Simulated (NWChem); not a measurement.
# A workflow on the pair CH2ClNSi···BOF

We compute a single-point energy (singlet CH2BClFNOSi, B3LYP-D2/def2-SVPD), then the energy (singlet CH2ClNSi, B3LYP-D2/def2-SVPD), then a single-point energy (singlet BOF, B3LYP-D2/def2-SVPD), then the energy (singlet CH2ClNSi, B3LYP-D2/def2-SVPD), then a single-point energy (singlet BOF, B3LYP-D2/def2-SVPD) of CH2BClFNOSi and its partners. 

The calculation is run with NWChem 7.3.0.

### Step 1. The system as given

CH2BClFNOSi: 9 atoms, total charge 0, spin state singlet. The two molecules were placed rigidly side by side, at 1.1 times their contact distance; the pair isn't optimised.

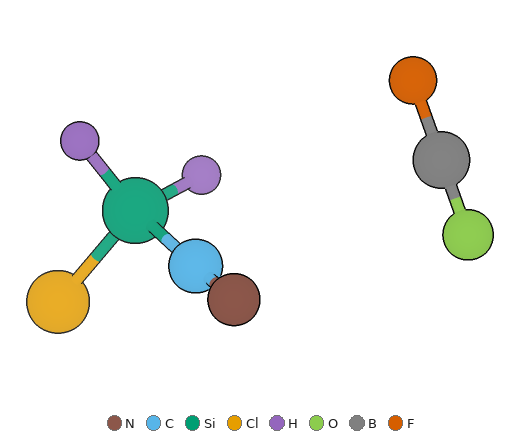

The structure, seen from a chosen angle (nitrogen brown, carbon blue, silicon teal, chlorine amber, hydrogen purple, oxygen green, boron grey, fluorine orange).

### Step 2. A single-point energy at B3LYP-D2/def2-SVPD (run 1)

The input, calc.nw:

```
start calc
title "CH2BClFNOSi"
memory total 2200 mb

geometry noautosym nocenter noautoz
  N      0.711420    -2.171030     0.879130
  C      0.404520    -1.136830     0.476130
  Si    -0.059380     0.531970    -0.159470
  Cl    -1.897780     0.399070    -1.020570
  H      0.944920     0.923170    -1.166170
  H     -0.103680     1.453670     0.990930
  O      4.120150    -2.780550    -0.437300
  B      4.393320    -1.677880    -0.032650
  F      4.683670    -0.505480     0.397540
end

basis spherical bse
  * library def2-SVPD
end

dft
  xc b3lyp
  mult 1
  disp vdw 2
  grid fine
  convergence energy 1e-08
  maxiter 100
  mulliken
  noprint "final vectors analysis"
end

task dft energy
```

On the command line:

```
nwchem calc.nw > calc.out
```

Log:

```text
[...]
          Wavefunction type:  closed shell.
          No. of atoms     :     9
          No. of electrons :    68
[...]
          Charge           :     0
          Spin multiplicity:     1
[...]
          AO basis - number of functions:   173
[...]
              XC Information
              --------------
                         B3LYP Method XC Potential
                     Hartree-Fock (Exact) Exchange  0.200
                        Slater Exchange Functional  0.800 local
                    Becke 1988 Exchange Functional  0.720 non-local
              Lee-Yang-Parr Correlation Functional  0.810
                  VWN I RPA Correlation Functional  0.190 local
[...]
 d= 0,ls=0.0,diis     1  -1043.1679650634 -1.37D+03  1.62D-02  1.73D+00    10.4
[...]
 d= 0,ls=0.0,diis    12  -1043.3953318261 -7.58D-10  1.46D-07  6.43D-10   118.0
         Total DFT energy =    -1043.395331826097
      One electron energy =    -2094.920126851966
           Coulomb energy =      806.388285758287
    Exchange-Corr. energy =      -85.301441172466
 Nuclear repulsion energy =      330.443307154253
    Dispersion correction =       -0.005356714205
[...]
      Total Density - Mulliken Population Analysis
     ---------------------------------------------
    Atom       Charge   Shell Charges
 -----------   ------   -------------------------------------------------------
    1 N    7     7.02   1.99  1.13  0.52  0.22  2.22  0.90  0.03  0.02
    2 C    6     5.99   1.99  1.01  0.33 -0.18  2.04  0.79  0.03 -0.01
    3 Si  14    13.83   2.00  1.98  1.14  0.15  0.01  5.92  1.27  0.98  0.28  0.09
    4 Cl  17    17.44   2.00  1.98  1.30  0.64  0.05  5.93  2.18  3.10  0.22  0.02  0.02
    5 H    1     0.87   0.75  0.11  0.01 -0.00
    6 H    1     0.84   0.75  0.08  0.01 -0.00
    7 O    8     8.26   1.99  1.11  0.61  0.16  2.83  1.44  0.10  0.02  0.01
    8 B    5     4.45   1.98  0.83 -0.25 -0.01  1.63 -0.00  0.20  0.07
    9 F    9     9.30   1.99  1.15  0.69  0.21  3.38  1.77  0.11  0.01  0.01
[...]
```

Run time: 2 min. Hardware: 1 thread of Intel Xeon Platinum 8259CL at 2.50GHz (Skylake/Cascade Lake), shared host; peak memory 0.12 GiB.

### Step 3. CH2ClNSi: the energy at B3LYP-D2/def2-SVPD (run 2)

The input, job.nw:

```
start job
memory total 2200 mb
geometry units angstrom noautosym nocenter noautoz
N      0.711420    -2.171030     0.879130
C      0.404520    -1.136830     0.476130
Si    -0.059380     0.531970    -0.159470
Cl    -1.897780     0.399070    -1.020570
H      0.944920     0.923170    -1.166170
H     -0.103680     1.453670     0.990930
end
basis spherical bse
N library def2-SVPD
C library def2-SVPD
Si library def2-SVPD
Cl library def2-SVPD
H library def2-SVPD
end
dft
xc b3lyp
disp vdw 2
grid fine
convergence energy 1e-08
maxiter 100
mulliken
noprint "final vectors analysis"
end
task dft energy
```

On the command line:

```
nwchem job.nw > job.out
```

Log:

```text
[...]
          Wavefunction type:  closed shell.
          No. of atoms     :     6
          No. of electrons :    46
[...]
          Charge           :     0
          Spin multiplicity:     1
[...]
          AO basis - number of functions:   107
[...]
              XC Information
              --------------
                         B3LYP Method XC Potential
                     Hartree-Fock (Exact) Exchange  0.200
                        Slater Exchange Functional  0.800 local
                    Becke 1988 Exchange Functional  0.720 non-local
              Lee-Yang-Parr Correlation Functional  0.810
                  VWN I RPA Correlation Functional  0.190 local
[...]
 d= 0,ls=0.0,diis     1   -843.4331286943 -1.02D+03  1.75D-02  6.99D-01     3.4
[...]
 d= 0,ls=0.0,diis    11   -843.5266227302 -2.60D-10  1.15D-07  1.11D-10    29.1
         Total DFT energy =     -843.526622730189
      One electron energy =    -1511.488815556406
           Coulomb energy =      554.306413417783
    Exchange-Corr. energy =      -62.196823408897
 Nuclear repulsion energy =      175.856451240912
    Dispersion correction =       -0.003848423581
[...]
      Total Density - Mulliken Population Analysis
     ---------------------------------------------
    Atom       Charge   Shell Charges
 -----------   ------   -------------------------------------------------------
    1 N    7     7.01   1.99  1.12  0.52  0.23  2.23  0.88  0.03  0.01
    2 C    6     6.02   1.99  1.01  0.33 -0.16  2.04  0.78  0.03  0.00
    3 Si  14    13.80   2.00  1.98  1.14  0.12  0.03  5.92  1.28  0.96  0.28  0.09
    4 Cl  17    17.44   2.00  1.98  1.30  0.64  0.05  5.93  2.18  3.10  0.21  0.02  0.02
    5 H    1     0.86   0.75  0.11  0.01 -0.00
    6 H    1     0.86   0.75  0.11  0.01 -0.00
[...]
```

It took 30 s on 1 thread of Intel Xeon Platinum 8259CL at 2.50GHz (Skylake/Cascade Lake), shared host; peak memory 0.12 GiB.

### Step 4. BOF: a single-point energy at B3LYP-D2/def2-SVPD (run 3)

The input, bfo.nw:

```
start bfo
memory stack 880 mb heap 220 mb global 1100 mb
geometry noautosym nocenter noautoz
   O        4.120150      -2.780550      -0.437300
   B        4.393320      -1.677880      -0.032650
   F        4.683670      -0.505480       0.397540
end
basis spherical bse
   O library def2-SVPD
   B library def2-SVPD
   F library def2-SVPD
end
dft
   xc b3lyp
   disp vdw 2
   grid fine
   convergence energy 1e-08
   iterations 100
   mulliken
   print low
end
task dft energy
```

On the command line:

```
nwchem bfo.nw > bfo.out
```

Log:

```text
[...]
 d= 0,ls=0.0,diis     1   -199.7391149605 -2.51D+02  3.01D-02  1.00D+00     0.6
[...]
 d= 0,ls=0.0,diis     8   -199.8685524320  5.48D-09  3.50D-06  1.68D-07     3.7
         Total DFT energy =     -199.868552432010
      One electron energy =     -377.179813458966
           Coulomb energy =      148.978101553070
    Exchange-Corr. energy =      -23.105394467539
 Nuclear repulsion energy =       51.438870229206
    Dispersion correction =       -0.000316287780
[...]
      Total Density - Mulliken Population Analysis
     ---------------------------------------------
    Atom       Charge   Shell Charges
 -----------   ------   -------------------------------------------------------
    1 O    8     8.25   1.99  1.11  0.61  0.15  2.83  1.44  0.09  0.01  0.01
    2 B    5     4.47   1.98  0.83 -0.23 -0.01  1.62  0.01  0.20  0.07
    3 F    9     9.28   1.99  1.15  0.69  0.19  3.37  1.76  0.11  0.01  0.01
[...]
```

Wall time 4.5 s (1 thread of Intel Xeon Platinum 8259CL at 2.50GHz (Skylake/Cascade Lake), shared host); peak memory 0.11 GiB.

### Step 5. CH2ClNSi among ghost functions: a single-point energy at B3LYP-D2/def2-SVPD (with ghost functions) (run 4)

The input, run.nw:

```
start run
title "CH2ClNSi"
memory 2200 mb

geometry units au noautosym nocenter noautoz
 N    1.34438896  -4.10265211   1.66131493
 C    0.76443201  -2.14829735   0.89975530
 Si  -0.11221194   1.00527761  -0.30135463
 Cl  -3.58628444   0.75413300  -1.92859779
 H    1.78564001   1.74453847  -2.20374191
 H   -0.19592680   2.74703818   1.87258631
 bqO      7.785955    -5.254478    -0.826377
 bqB      8.302172    -3.170734    -0.061700
 bqF      8.850854    -0.955219     0.751242
end

basis spherical bse
 N library def2-SVPD
 C library def2-SVPD
 Si library def2-SVPD
 Cl library def2-SVPD
 H library def2-SVPD
 bqO library O def2-SVPD
 bqB library B def2-SVPD
 bqF library F def2-SVPD
end

dft
 xc b3lyp
 disp vdw 2
 grid fine
 convergence energy 1e-08
 iterations 100
 mulliken
 noprint "final vectors analysis"
end

task dft energy
```

On the command line:

```
nwchem run.nw > run.out
```

Log:

```text
[...]
          Wavefunction type:  closed shell.
          No. of atoms     :     9
          No. of electrons :    46
[...]
          Charge           :     0
          Spin multiplicity:     1
[...]
          AO basis - number of functions:   173
[...]
              XC Information
              --------------
                         B3LYP Method XC Potential
                     Hartree-Fock (Exact) Exchange  0.200
                        Slater Exchange Functional  0.800 local
                    Becke 1988 Exchange Functional  0.720 non-local
              Lee-Yang-Parr Correlation Functional  0.810
                  VWN I RPA Correlation Functional  0.190 local
[...]
 d= 0,ls=0.0,diis     1   -843.4335498662 -1.02D+03  1.10D-02  7.00D-01    10.1
[...]
 d= 0,ls=0.0,diis    11   -843.5270557994 -2.55D-10  7.29D-08  1.13D-10   106.7
         Total DFT energy =     -843.527055799390
      One electron energy =    -1511.480421662149
           Coulomb energy =      554.296662506690
    Exchange-Corr. energy =      -62.195886885114
 Nuclear repulsion energy =      175.856438664521
    Dispersion correction =       -0.003848423339
[...]
      Total Density - Mulliken Population Analysis
     ---------------------------------------------
    Atom       Charge   Shell Charges
 -----------   ------   -------------------------------------------------------
    1 N    7     7.03   1.99  1.12  0.52  0.23  2.22  0.91  0.03  0.01
    2 C    6     5.98   1.99  1.01  0.33 -0.19  2.04  0.78  0.03 -0.01
    3 Si  14    13.83   2.00  1.98  1.14  0.15  0.01  5.92  1.28  0.98  0.28  0.09
    4 Cl  17    17.44   2.00  1.98  1.30  0.64  0.05  5.93  2.18  3.10  0.22  0.02  0.02
    5 H    1     0.86   0.75  0.10  0.01 -0.00
    6 H    1     0.84   0.75  0.08  0.01 -0.00
    7 X    0     0.02  -0.00  0.00 -0.00  0.00 -0.00  0.00  0.01 -0.00  0.00
    8 X    0    -0.00  -0.00  0.00 -0.00  0.01 -0.00 -0.00 -0.00 -0.00
    9 X    0     0.00  -0.00 -0.00 -0.00 -0.00  0.00 -0.00  0.00 -0.00  0.00
[...]
```

It took 1.8 min on 1 thread of Intel Xeon Platinum 8259CL at 2.50GHz (Skylake/Cascade Lake), shared host; peak memory 0.12 GiB.

### Step 6. BOF among ghost functions: the energy at B3LYP-D2/def2-SVPD (with ghost functions) (run 5)

The input, mol.nw:

```
start mol
memory stack 880 mb heap 220 mb global 1100 mb

geometry units angstrom noautosym nocenter noautoz
   O        4.120150      -2.780550      -0.437300
   B        4.393320      -1.677880      -0.032650
   F        4.683670      -0.505480       0.397540
   bqN      0.711420    -2.171030     0.879130
   bqC      0.404520    -1.136830     0.476130
   bqSi    -0.059380     0.531970    -0.159470
   bqCl    -1.897780     0.399070    -1.020570
   bqH      0.944920     0.923170    -1.166170
   bqH     -0.103680     1.453670     0.990930
end

basis spherical bse
   O library def2-SVPD
   B library def2-SVPD
   F library def2-SVPD
   bqN library N def2-SVPD
   bqC library C def2-SVPD
   bqSi library Si def2-SVPD
   bqCl library Cl def2-SVPD
   bqH library H def2-SVPD
end

dft
   xc b3lyp
   disp vdw 2
   grid fine
   convergence energy 1e-08
   iterations 100
   mulliken
   print low
end

task dft energy
```

On the command line:

```
nwchem mol.nw > mol.out
```

Log:

```text
[...]
 d= 0,ls=0.0,diis     1   -199.7392557184 -2.51D+02  1.16D-02  1.00D+00     9.0
[...]
 d= 0,ls=0.0,diis     8   -199.8687792079  5.49D-09  1.35D-06  1.68D-07    64.8
         Total DFT energy =     -199.868779207892
      One electron energy =     -377.179860103847
           Coulomb energy =      148.977671814706
    Exchange-Corr. energy =      -23.105144860176
 Nuclear repulsion energy =       51.438870229206
    Dispersion correction =       -0.000316287780
[...]
      Total Density - Mulliken Population Analysis
     ---------------------------------------------
    Atom       Charge   Shell Charges
 -----------   ------   -------------------------------------------------------
    1 O    8     8.26   1.99  1.11  0.61  0.16  2.83  1.44  0.09  0.01  0.01
    2 B    5     4.44   1.98  0.83 -0.26 -0.02  1.62 -0.00  0.20  0.08
    3 F    9     9.29   1.99  1.15  0.69  0.20  3.37  1.76  0.11  0.01  0.01
    4 X    0    -0.00  -0.00  0.00 -0.00 -0.00  0.00 -0.00 -0.00  0.00
    5 X    0     0.00  -0.00  0.00 -0.00  0.00  0.00 -0.00 -0.00  0.00
    6 X    0     0.00  -0.00 -0.00  0.00 -0.00  0.00 -0.00  0.00  0.00  0.00  0.00
    7 X    0    -0.00  -0.00 -0.00 -0.00 -0.00 -0.00 -0.00 -0.00 -0.00 -0.00 -0.00 -0.00
    8 X    0    -0.00   0.00 -0.00  0.00 -0.00
    9 X    0     0.00  -0.00  0.00 -0.00  0.00
[...]
```

It took 66 s on 1 thread of Intel Xeon Platinum 8259CL at 2.50GHz (Skylake/Cascade Lake), shared host; peak memory 0.12 GiB.

### Step 7. What came out

| quantity | value |
| --- | --- |
| run 1, B3LYP-D2/def2-SVPD: total energy | -1043.39533 Eh |
| run 1, B3LYP-D2/def2-SVPD: dipole moment | 4.80 D |
| run 1, B3LYP-D2/def2-SVPD: dispersion energy | -14.06 kJ/mol |
| CH2ClNSi: total energy | -843.52662 Eh |
| CH2ClNSi: dipole moment | 3.10 D |
| CH2ClNSi: dispersion energy | -10.10 kJ/mol |
| BOF: total energy | -199.86855 Eh |
| BOF: dispersion energy | -0.83 kJ/mol |
| CH2ClNSi among ghost functions: total energy | -843.52706 Eh |
| CH2ClNSi among ghost functions: dipole moment | 3.11 D |
| CH2ClNSi among ghost functions: dispersion energy | -10.10 kJ/mol |
| BOF among ghost functions: total energy | -199.86878 Eh |
| BOF among ghost functions: dispersion energy | -0.83 kJ/mol |
| interaction energy of the rigid parts CH2ClNSi and BOF (parts in their own basis; closest atoms 3.70 Å apart) | -0.004 eV |
| interaction energy of the rigid parts CH2ClNSi and BOF (parts in the whole basis, counterpoise; closest atoms 3.70 Å apart) | 0.014 eV |

What this shows: The interaction energy of the rigid parts CH2ClNSi and BOF (parts in their own basis; closest atoms 3.70 Å apart) is −0.00 eV (−0.1 kcal/mol). Without counterpoise this holds the superposition error of the basis. The interaction energy of the rigid parts CH2ClNSi and BOF (parts in the whole basis, counterpoise; closest atoms 3.70 Å apart) is 0.01 eV (1.3 kJ/mol). The basis-set superposition error is 1.7 kJ/mol. It is larger than the uncorrected attraction, which is thus an artefact of the basis. Mulliken charges (run 1, B3LYP-D2/def2-SVPD) run from -0.44 on Cl4 to +0.55 on B8; in a basis this large or diffuse they mean little.
